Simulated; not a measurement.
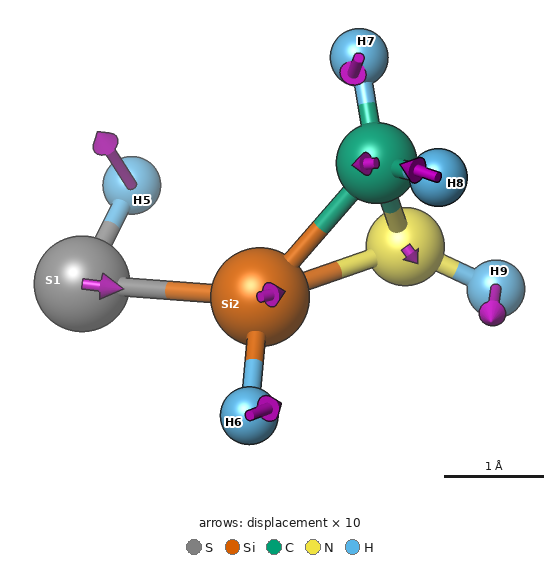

A relaxation of CH5NSSi. The starting structure is drawn; purple arrows show the displacements, magnified 10 times. The two geometries are superimposed by the best rigid fit.

A ball-and-stick model, seen at a tilt.

The start comes from PBE-D4/def2-SVP.

All numbers below come from RKS PBE0-D4/def2-TZVP.

Input file:
```yaml
crystal:
  periodic: [false, false, false]
  atoms:
    - {symbol: S, position_ang: [-0.596882, 1.199097, -2.180508]}
    - {symbol: Si, position_ang: [0.370224, 0.670813, -0.340545]}
    - {symbol: C, position_ang: [0.436216, -0.991301, 0.498880]}
    - {symbol: N, position_ang: [-0.598596, 0.005882, 0.928280]}
    - {symbol: H, position_ang: [-1.601655, 0.299932, -1.971225]}
    - {symbol: H, position_ang: [1.478116, 1.651683, -0.111683]}
    - {symbol: H, position_ang: [0.035220, -1.924657, 0.055331]}
    - {symbol: H, position_ang: [1.288065, -1.188340, 1.184854]}
    - {symbol: H, position_ang: [-0.722207, 0.230490, 1.919416]}
basis:
  gaussian: {orbitals: def2-TZVP}
hamiltonian: {xc: pbe0, dispersion: d4}
relax: {f_tol: 0.005, max_steps: 150}
```

Command:
```bash
dft run in.yaml --threads 2 --pin off --events-out ev --progress --plain --max-ram 4352MiB
```

Q: Which element moves most?

A: Hydrogen: up to 0.10 Å, against 0.04 Å for sulfur.

Q: Describe the change and its energy.

A: After 7 accepted moves (8 points after the start) the energy has fallen by 6.24 kJ/mol. The largest force component goes from 0.67 to 0.0033 eV/Å. The line search rejected the trial step at point 6 of the run, counted from 0. The largest move after the best rigid fit is that of H5, 0.10 Å. By element the largest moves are H 0.10 Å, S 0.04 Å, Si 0.04 Å, C 0.03 Å, N 0.02 Å. Near-neighbour distances that change, for instance: Si2–C3 1.863 → 1.826 Å, S1–Si2 2.145 → 2.115 Å, Si2–N4 1.729 → 1.701 Å, C3–H7 1.108 → 1.088 Å. Bond angles that change, for instance: Si2–N4–H9 133.9° → 131.1°.

The PBE0-D4/def2-TZVP relaxation behind this (9 atoms in its input) took 41 s of wall time on 2 threads of Intel Xeon Platinum 8259CL. The host was shared, so the time is rough. The program was a development build.
